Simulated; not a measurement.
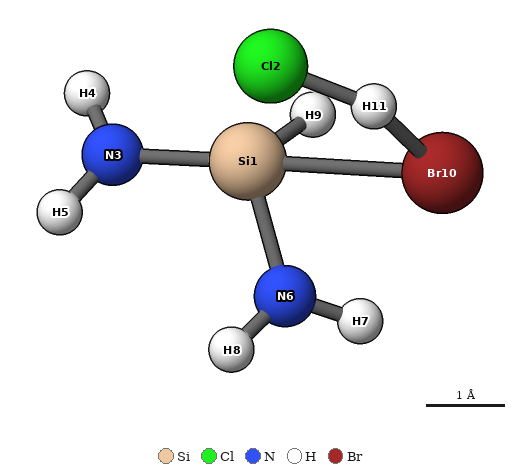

*The starting structure (ball-and-stick view, seen at a tilt; atoms are numbered from 1 in the order of the input).*

Bond lengths as drawn: Br–H 1.64 Å, Br–Si 2.61 Å, Cl–H 1.47 Å, H–N 1.06 Å, H–Si 1.46 Å and N–Si 1.82 Å.

# Geometry relaxation of SiN$_{2}$H$_{6}$BrCl

The run: geometry relaxation of SiN$_{2}$H$_{6}$BrCl. Method and program: RKS LDA/def2-SVP.

The input holds or restrains some coordinates. It belongs to a series of runs on one base structure; here: pulled along the bonds that form and break, towards end A. Figures and captions count atoms from 1; the log counts them from 0 in places.

The program's output
```
The last accepted step is kept in [file] (removed where the run ends without a failure and the disk answers)
Engine: dft, aarch64-unknown-linux-gnu
Functional definition: SPW92
  exchange = slater_x
  correlation = pw_c
1428 factors; their error is unknown
mean field evaluation 1: about -93299.1781 eV, gradient 8.4e1 eV
mean field evaluation 2: about -93203.3510 eV, gradient 1.8e2 eV
mean field evaluation 4: about -93312.8764 eV, gradient 1.7e1 eV
mean field evaluation 8: about -93313.6117 eV, gradient 2.3e-1 eV
mean field evaluation 16: about -93313.4906 eV, gradient 2.8e-3 eV
mean field -93313.49056332 eV, -3429.2075280463 hartree, gradient 5.4e-5 eV, S^2 0.000000; 0 other end points of the search recorded, 0 dependent functions left out
the calculation of the forces begins
reference -93313.49059890 eV, -3429.2075293541 hartree; 43, 43 occupied and 83, 83 virtual orbitals, 1428 factors
relax step   1: F+E_penalty+E_count = -93313.49056332 eV  Δ(F+E_penalty+E_count) = +0.000e0 eV  max|allowed force component| = 3.163e0 eV/Å  E_restraint = 32.16899865 eV  max|allowed force component, restraints' pulls added| = 3.429e1 eV/Å  Δτ_max = 0.0000 Å  (31 SCF iters, accepted)
  distance Si 0 - Br 9 = 2.6100 Å
  distance H 10 - Cl 1 = 1.4728 Å
  distance Si 0 - Cl 1 = 2.4800 Å
  distance H 10 - Br 9 = 1.6405 Å
these checks for a lower state are left out or cut short: starts, cluster_reference, orbital_swaps, neighbouring_geometries, increment
1428 factors; their error is unknown
mean field -93314.36995612 eV, -3429.2398451358 hartree, gradient 9.1e-6 eV, S^2 0.000000; 0 other end points of the search recorded, 0 dependent functions left out
the calculation of the forces begins
reference -93314.36999161 eV, -3429.2398464400 hartree; 43, 43 occupied and 83, 83 virtual orbitals, 1428 factors
relax step   2: F+E_penalty+E_count = -93314.36995612 eV  Δ(F+E_penalty+E_count) = -8.794e-1 eV  max|allowed force component| = 1.976e0 eV/Å  E_restraint = 16.04470552 eV  max|allowed force component, restraints' pulls added| = 2.398e1 eV/Å  Δτ_max = 0.1949 Å  (36 SCF iters, accepted)
  distance Si 0 - Br 9 = 2.9077 Å
  distance H 10 - Cl 1 = 1.7831 Å
  distance Si 0 - Cl 1 = 2.4245 Å
  distance H 10 - Br 9 = 1.5795 Å
these checks for a lower state are left out or cut short: starts, cluster_reference, orbital_swaps, neighbouring_geometries, increment
1428 factors; their error is unknown
mean field evaluation 32: about -93314.7595 eV, gradient 4.3e-3 eV
mean field -93314.64037525 eV, -3429.2497828555 hartree, gradient 9.0e-6 eV, S^2 0.000000; 0 other end points of the search recorded, 0 dependent functions left out
the calculation of the forces begins
reference -93314.64041084 eV, -3429.2497841635 hartree; 43, 43 occupied and 83, 83 virtual orbitals, 1428 factors
relax step   3: F+E_penalty+E_count = -93314.64037525 eV  Δ(F+E_penalty+E_count) = -2.704e-1 eV  max|allowed force component| = 4.401e0 eV/Å  E_restraint = 5.33958989 eV  max|allowed force component, restraints' pulls added| = 1.239e1 eV/Å  Δτ_max = 0.1949 Å  (36 SCF iters, accepted)
  distance Si 0 - Br 9 = 3.1579 Å
  distance H 10 - Cl 1 = 2.1314 Å
  distance Si 0 - Cl 1 = 2.3244 Å
  distance H 10 - Br 9 = 1.5065 Å
these checks for a lower state are left out or cut short: starts, cluster_reference, orbital_swaps, neighbouring_geometries, increment
1428 factors; their error is unknown
mean field -93314.99408253 eV, -3429.2627813583 hartree, gradient 2.1e-5 eV, S^2 0.000000; 0 other end points of the search recorded, 0 dependent functions left out
the calculation of the forces begins
reference -93314.99411856 eV, -3429.2627826823 hartree; 43, 43 occupied and 83, 83 virtual orbitals, 1428 factors
relax step   4: F+E_penalty+E_count = -93314.99408253 eV  Δ(F+E_penalty+E_count) = -3.537e-1 eV  max|allowed force component| = 4.674e0 eV/Å  E_restraint = 0.69597747 eV  max|allowed force component, restraints' pulls added| = 5.330e0 eV/Å  Δτ_max = 0.1937 Å  (30 SCF iters, accepted)
  distance Si 0 - Br 9 = 3.3700 Å
  distance H 10 - Cl 1 = 2.4335 Å
  distance Si 0 - Cl 1 = 2.1991 Å
  distance H 10 - Br 9 = 1.4917 Å
these checks for a lower state are left out or cut short: starts, cluster_reference, orbital_swaps, neighbouring_geometries, increment
1428 factors; their error is unknown
mean field -93315.59707695 eV, -3429.2849409944 hartree, gradient 9.8e-6 eV, S^2 0.000000; 0 other end points of the search recorded, 0 dependent functions left out
the calculation of the forces begins
reference -93315.59711313 eV, -3429.2849423240 hartree; 43, 43 occupied and 83, 83 virtual orbitals, 1428 factors
relax step   5: F+E_penalty+E_count = -93315.59707695 eV  Δ(F+E_penalty+E_count) = -6.030e-1 eV  max|allowed force component| = 1.591e0 eV/Å  E_restraint = 0.04107984 eV  max|allowed force component, restraints' pulls added| = 2.103e0 eV/Å  Δτ_max = 0.1957 Å  (29 SCF iters, accepted)
  distance Si 0 - Br 9 = 3.5264 Å
  distance H 10 - Cl 1 = 2.5826 Å
  distance Si 0 - Cl 1 = 2.1183 Å
  distance H 10 - Br 9 = 1.5033 Å
these checks for a lower state are left out or cut short: starts, cluster_reference, orbital_swaps, neighbouring_geometries, increment
1428 factors; their error is unknown
mean field -93315.73354563 eV, -3429.2899561261 hartree, gradient 2.1e-5 eV, S^2 0.000000; 0 other end points of the search recorded, 0 dependent functions left out
the calculation of the forces begins
reference -93315.73358141 eV, -3429.2899574409 hartree; 43, 43 occupied and 83, 83 virtual orbitals, 1428 factors
relax step   6: F+E_penalty+E_count = -93315.73354563 eV  Δ(F+E_penalty+E_count) = -1.365e-1 eV  max|allowed force component| = 9.301e-1 eV/Å  E_restraint = 0.02263487 eV  max|allowed force component, restraints' pulls added| = 5.794e-1 eV/Å  Δτ_max = 0.1998 Å  (34 SCF iters, accepted)
  distance Si 0 - Br 9 = 3.5171 Å
  distance H 10 - Cl 1 = 2.5642 Å
  distance Si 0 - Cl 1 = 2.1256 Å
  distance H 10 - Br 9 = 1.5125 Å
these checks for a lower state are left out or cut short: starts, cluster_reference, orbital_swaps, neighbouring_geometries, increment
1428 factors; their error is unknown
mean field evaluation 64: about -93315.7089 eV, gradient 1.0e-3 eV
mean field -93315.70891616 eV, -3429.2890510094 hartree, gradient 1.0e-5 eV, S^2 0.000000; 0 other end points of the search recorded, 0 dependent functions left out
the calculation of the forces begins
reference -93315.70895152 eV, -3429.2890523089 hartree; 43, 43 occupied and 83, 83 virtual orbitals, 1428 factors
relax step   7: F+E_penalty+E_count = -93315.70891616 eV  Δ(F+E_penalty+E_count) = +2.463e-2 eV  max|allowed force component| = 2.121e0 eV/Å  E_restraint = 0.02744797 eV  max|allowed force component, restraints' pulls added| = 2.121e0 eV/Å  Δτ_max = 0.1218 Å  (28 SCF iters, rejected (line search))
  distance Si 0 - Br 9 = 3.5155 Å
  distance H 10 - Cl 1 = 2.5552 Å
  distance Si 0 - Cl 1 = 2.1318 Å
  distance H 10 - Br 9 = 1.5103 Å
these checks for a lower state are left out or cut short: starts, cluster_reference, orbital_swaps, neighbouring_geometries, increment
1428 factors; their error is unknown
mean field -93315.75947656 eV, -3429.2909090702 hartree, gradient 2.4e-5 eV, S^2 0.000000; 0 other end points of the search recorded, 0 dependent functions left out
the calculation of the forces begins
reference -93315.75951221 eV, -3429.2909103802 hartree; 43, 43 occupied and 83, 83 virtual orbitals, 1428 factors
relax step   8: F+E_penalty+E_count = -93315.75947656 eV  Δ(F+E_penalty+E_count) = -2.593e-2 eV  max|allowed force component| = 8.803e-1 eV/Å  E_restraint = 0.02798231 eV  max|allowed force component, restraints' pulls added| = 8.632e-2 eV/Å  Δτ_max = 0.0593 Å  (28 SCF iters, accepted)
  distance Si 0 - Br 9 = 3.5202 Å
  distance H 10 - Cl 1 = 2.5584 Å
  distance Si 0 - Cl 1 = 2.1317 Å
  distance H 10 - Br 9 = 1.5097 Å
1428 factors; their error is unknown
mean field evaluation 96: about -93315.7595 eV, gradient 1.6e-5 eV
```

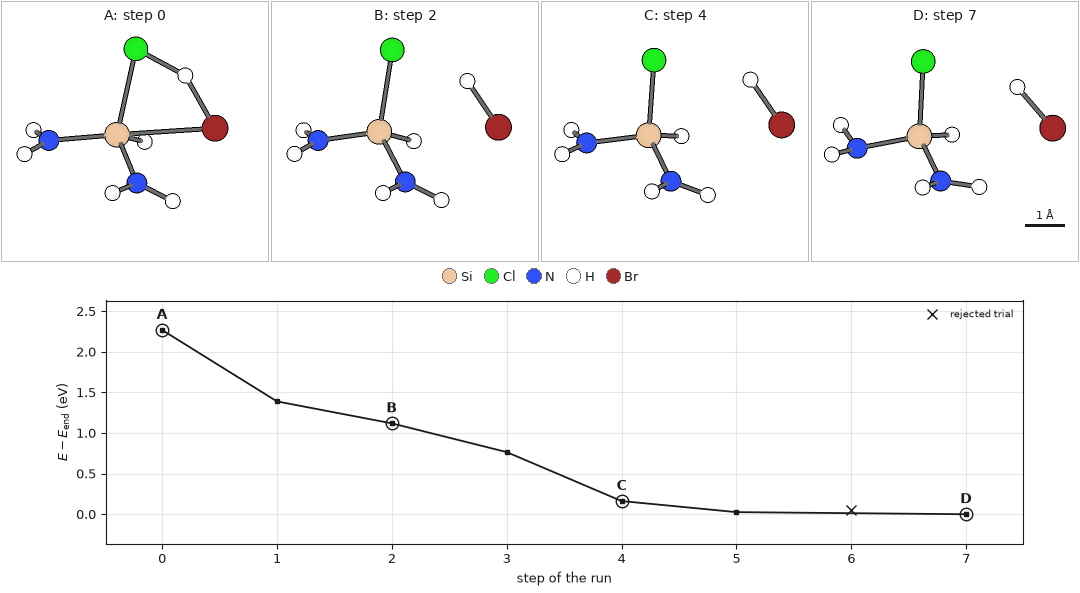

*Frames of the restrained relaxation (ball-and-stick view, seen at a tilt) above the curves, on which the letters mark them (the first geometry is step 0 here and step 1 in the log).*

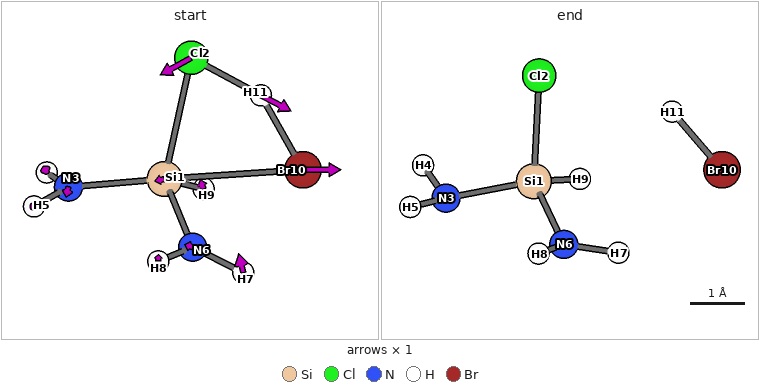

*Before (left) and after (right) the restrained relaxation, at one scale (ball-and-stick view, seen at a tilt). The pink arrows give the displacements, at true length.*

Br10 moves most after the best rigid fit: 0.73 Å. By element the largest moves are Br 0.73 Å, Cl 0.69 Å, H 0.65 Å, N 0.23 Å, Si 0.21 Å. Among the contacts that change: Cl2–H11 1.473 → 2.558 Å, Si1–Br10 2.610 → 3.520 Å, Si1–Cl2 2.480 → 2.132 Å, Br10–H11 1.640 → 1.510 Å. Bonds break: Cl2–H11 (1.47 → 2.56 Å), Si1–Br10 (2.61 → 3.52 Å). Among the angles that change: H4–N3–H5 120.0° → 110.0°, H7–N6–H8 120.0° → 111.8°, Cl2–Si1–H9 109.5° → 105.2°. After 7 geometry steps the energy has fallen by 2.269 eV. Largest force component: 3.2 eV/Å at the start, 0.88 eV/Å at the end. The line search rejected the trial step at point 6 (counted from 0) and went back. (Atoms are counted from 1 in the order of the input.)

```
mean field -93315.75947656 eV, -3429.2909090701 hartree, gradient 2.3e-5 eV, S^2 0.000000; 1 other end points of the search recorded, 0 dependent functions left out
the calculation of the forces begins
reference -93315.75951221 eV, -3429.2909103802 hartree; 43, 43 occupied and 83, 83 virtual orbitals, 1428 factors
Total energy: -93315.75951221 eV, -3429.2909103802 hartree
Atom 0 at     0.183483     0.058151    -0.071270 Å, force     0.198248     0.022150    -0.129139 eV/Å
Atom 1 at     0.506121     0.128538     2.034695 Å, force    -0.384152     0.001533     0.039110 eV/Å
Atom 2 at     1.716138    -0.009710    -0.834269 Å, force     0.022819     0.036697     0.014381 eV/Å
Atom 3 at     2.304182    -0.823896    -0.625663 Å, force     0.020754     0.016762     0.007390 eV/Å
Atom 4 at     2.286580     0.844077    -0.834722 Å, force    -0.001120    -0.043955    -0.063194 eV/Å
Atom 5 at    -0.680728     1.418658    -0.620515 Å, force    -0.008729     0.053325    -0.034596 eV/Å
Atom 6 at    -1.704877     1.405120    -0.533299 Å, force     0.036766    -0.065836     0.071303 eV/Å
Atom 7 at    -0.305090     2.367613    -0.541287 Å, force     0.039661     0.002061    -0.001895 eV/Å
Atom 8 at    -0.580133    -1.200405    -0.308806 Å, force     0.005236    -0.004190     0.005052 eV/Å
Atom 9 at    -3.179281    -0.133474     0.951910 Å, force     0.675130     0.164882     0.880347 eV/Å
Atom 10 at    -2.049595     0.074828     1.931527 Å, force    -0.604613    -0.183428    -0.788760 eV/Å
Dipole moment:     0.301296     0.268123    -0.085565 e Å
```

Trajectory as extended XYZ (Å, eV, eV/Å), 8 frames, from step=1 to step=8
```
11
Properties=species:S:1:pos:R:3:forces:R:3 step=1 energy=-93313.49056
Si    0.0000    0.0000    0.0000    0.6200   2.3649  -1.9632
Cl    0.0000    0.0000    2.4800    1.8793  -0.0341  -0.3090
N     1.7163    0.0000   -0.6061   -1.5149   0.3464   0.6964
H     2.2145   -0.9180   -0.7868   -0.4953   1.4575   0.3550
H     2.2175    0.9180   -0.7783   -0.3589  -1.5068   0.2307
N    -0.8572    1.4851   -0.6061    2.5939   0.0466  -0.1658
H    -1.8773    1.4300   -0.8888    1.5336   0.3377   0.7359
H    -0.3367    2.4058   -0.6766   -0.8288  -1.0833  -0.3432
H    -0.6877   -1.1914   -0.4862    0.6211  -0.9065   0.0017
Br   -2.4768    0.0000    0.8230   -3.1627  -1.1255   1.0958
H    -1.4158    0.0000    2.0742   -0.8875   0.1032  -0.3344
11
Properties=species:S:1:pos:R:3:forces:R:3 step=2 energy=-93314.36996
Si    0.1125    0.0167    0.0135   -1.5789   1.6958  -1.2417
Cl    0.1638   -0.0002    2.4375    0.2322   0.0099  -1.4806
N     1.7273    0.0028   -0.6087   -0.4803   0.2407   0.3335
H     2.2130   -0.9088   -0.7847   -0.2208   1.1279   0.2282
H     2.2184    0.9094   -0.7778   -0.0348  -1.0694   0.0837
N    -0.8318    1.4771   -0.6043    1.9756  -0.8714   0.2112
H    -1.8600    1.4296   -0.8798    1.7364   0.1130   0.7812
H    -0.3411    2.4002   -0.6802   -0.6398  -0.7487  -0.1301
H    -0.6723   -1.1886   -0.4806    0.7722   0.0894   0.5300
Br   -2.6613   -0.0097    0.8850   -1.3678  -0.6758   1.3744
H    -1.5717    0.0009    2.0284   -0.3940   0.0884  -0.6898
11
Properties=species:S:1:pos:R:3:forces:R:3 step=3 energy=-93314.64038
Si    0.2143    0.0341    0.0407   -4.4010   1.0713  -0.4427
Cl    0.3432    0.0015    2.3613   -0.2576   0.0740  -1.7110
N     1.7360    0.0055   -0.6097    1.1527   0.1693  -0.3770
H     2.2128   -0.8984   -0.7827    0.0267   0.7761   0.1002
H     2.2211    0.9003   -0.7780    0.2750  -0.6395  -0.0589
N    -0.8094    1.4609   -0.5977    1.8366  -1.0769   0.4425
H    -1.8383    1.4274   -0.8700    1.7283  -0.1154   0.7638
H    -0.3480    2.3915   -0.6788   -0.5169  -0.5446  -0.0167
H    -0.6618   -1.1775   -0.4681    1.0557   0.6413   0.8142
Br   -2.8155   -0.0178    0.9295   -0.6838  -0.4177   1.0797
H    -1.7577    0.0022    2.0019   -0.2157   0.0620  -0.5940
11
Properties=species:S:1:pos:R:3:forces:R:3 step=4 energy=-93314.99408
Si    0.2556    0.0509    0.0563   -4.6740   0.7548  -0.4968
Cl    0.4956    0.0085    2.2418   -0.5180   0.1171  -1.0345
N     1.7531    0.0105   -0.6142    1.2850   0.1182  -0.6296
H     2.2219   -0.8854   -0.7824    0.2411   0.3878  -0.0084
H     2.2380    0.8925   -0.7826    0.4884  -0.2463  -0.1604
N    -0.7718    1.4402   -0.5873    1.5077  -0.9895   0.5509
H    -1.7936    1.4170   -0.8491    1.3381  -0.2982   0.6617
H    -0.3524    2.3813   -0.6741   -0.2632  -0.3128   0.0603
H    -0.6341   -1.1582   -0.4413    0.9538   0.6471   0.8016
Br   -2.9881   -0.0313    0.9666   -0.0429  -0.2068   0.9179
H    -1.9273    0.0035    2.0148   -0.3161   0.0286  -0.6628
11
Properties=species:S:1:pos:R:3:forces:R:3 step=5 energy=-93315.59708
Si    0.2089    0.0505   -0.0478   -1.5912   0.7201  -0.1203
Cl    0.4849    0.0566    2.0524   -0.4820   0.0543   0.1873
N     1.7611    0.0213   -0.6710    0.4638  -0.0509  -0.5976
H     2.2720   -0.8602   -0.7630    0.1956   0.2569   0.0261
H     2.2819    0.8910   -0.7911    0.2889  -0.1771  -0.0832
N    -0.6867    1.4417   -0.6159    0.4554  -0.6164   0.1563
H    -1.7096    1.4236   -0.7651    0.4490  -0.1675   0.2990
H    -0.3055    2.3950   -0.6401   -0.0151  -0.1928   0.0665
H    -0.5704   -1.2032   -0.3602    0.1961   0.1999   0.0642
Br   -3.1437   -0.0843    1.0374    0.5162   0.0046   0.9193
H    -2.0962   -0.0024    2.1127   -0.4769  -0.0313  -0.9176
11
Properties=species:S:1:pos:R:3:forces:R:3 step=6 energy=-93315.73355
Si    0.1940    0.0622   -0.0598   -0.3561   0.0218  -0.2296
Cl    0.5253    0.1093    2.0393   -0.3919   0.0553   0.0875
N     1.7147   -0.0027   -0.8238    0.2893  -0.1667  -0.0736
H     2.2905   -0.8395   -0.6520   -0.0595   0.2069  -0.0138
H     2.2892    0.8451   -0.7945    0.1119  -0.0009  -0.0814
N    -0.6891    1.4162   -0.6216    0.1472   0.1229   0.0698
H    -1.7176    1.4027   -0.5912    0.1255  -0.1517   0.1266
H    -0.3281    2.3737   -0.5380    0.0188  -0.1183  -0.0135
H    -0.5780   -1.1955   -0.3116    0.0725   0.0615   0.0345
Br   -3.1670   -0.1258    0.9592    0.6943   0.1608   0.9301
H    -2.0369    0.0837    1.9424   -0.6521  -0.1916  -0.8366
11
Properties=species:S:1:pos:R:3:forces:R:3 step=7 energy=-93315.70892 accepted=F
Si    0.1887    0.0592   -0.0510    0.1761   0.0759  -0.1686
Cl    0.4954    0.1468    2.0569   -0.3425  -0.0227   0.0128
N     1.7131   -0.0264   -0.8294   -0.9320   2.1210  -0.3768
H     2.2845   -0.8006   -0.6246    1.2404  -1.5876   0.4090
H     2.2780    0.8434   -0.8993   -0.3062  -0.5145  -0.0048
N    -0.6747    1.4230   -0.5965    0.2323  -0.6842  -0.1290
H    -1.6836    1.4268   -0.4768   -0.4838  -0.0765   0.0997
H    -0.2863    2.3506   -0.5597    0.3546   0.7284   0.0256
H    -0.5798   -1.1978   -0.2732   -0.0029  -0.0256   0.0123
Br   -3.1857   -0.1511    0.9125    0.6815   0.1675   0.8844
H    -2.0527    0.0556    1.8895   -0.6176  -0.1816  -0.7647
11
Properties=species:S:1:pos:R:3:forces:R:3 step=8 energy=-93315.75948
Si    0.1835    0.0582   -0.0713    0.1982   0.0221  -0.1291
Cl    0.5061    0.1285    2.0347   -0.3842   0.0015   0.0391
N     1.7161   -0.0097   -0.8343    0.0228   0.0367   0.0144
H     2.3042   -0.8239   -0.6257    0.0208   0.0168   0.0074
H     2.2866    0.8441   -0.8347   -0.0011  -0.0440  -0.0632
N    -0.6807    1.4187   -0.6205   -0.0087   0.0533  -0.0346
H    -1.7049    1.4051   -0.5333    0.0368  -0.0658   0.0713
H    -0.3051    2.3676   -0.5413    0.0397   0.0021  -0.0019
H    -0.5801   -1.2004   -0.3088    0.0052  -0.0042   0.0051
Br   -3.1793   -0.1335    0.9519    0.6751   0.1649   0.8803
H    -2.0496    0.0748    1.9315   -0.6046  -0.1834  -0.7888
```

The run was set up as follows.

The input
```yaml
crystal:
  periodic: [false, false, false]
  atoms:
    - { symbol: Si, position_ang: [0.0, 0.0, 0.0] }
    - { symbol: Cl, position_ang: [0.0, 0.0, 2.48] }
    - { symbol: "N", position_ang: [1.7163, 0.0, -0.6061] }
    - { symbol: H, position_ang: [2.2145, -0.918, -0.7868] }
    - { symbol: H, position_ang: [2.2175, 0.918, -0.7783] }
    - { symbol: "N", position_ang: [-0.8572, 1.4851, -0.6061] }
    - { symbol: H, position_ang: [-1.8773, 1.43, -0.8888] }
    - { symbol: H, position_ang: [-0.3367, 2.4058, -0.6766] }
    - { symbol: H, position_ang: [-0.6877, -1.1914, -0.4862] }
    - { symbol: Br, position_ang: [-2.4768, 0.0, 0.823] }
    - { symbol: H, position_ang: [-1.4158, 0.0, 2.0742] }
basis:
  gaussian: { orbitals: def2-SVP }
hamiltonian:
  xc: lda
relax:
  f_tol: 0.15
  max_steps: 25
  restrain:
    - { distance: [0, 9], at: 3.51, k: 30.0 }
    - { distance: [10, 1], at: 2.57, k: 30.0 }
    - { distance: [0, 1], at: 2.13, k: 30.0 }
    - { distance: [10, 9], at: 1.55, k: 30.0 }
```

Run as:
```bash
dft run input.yaml --threads 4 --pin off --max-ram 5120MiB --backend cpu --events-out ev --progress --plain --runs-dir out
```

Summary

- outcome: converged under the restraints of the input
- total energy: −93315.7595 eV
- mean-field energy: −93315.7595 eV
- largest force (length of the vector) at the end, held atoms and coordinates included: 1.122 eV/Å
- hardware: 4 threads of Arm Neoverse V2, 24 GiB of memory available, shared host
- wall time: 9.3 s (CPU time 33 s)
- peak memory: 0.19 GiB
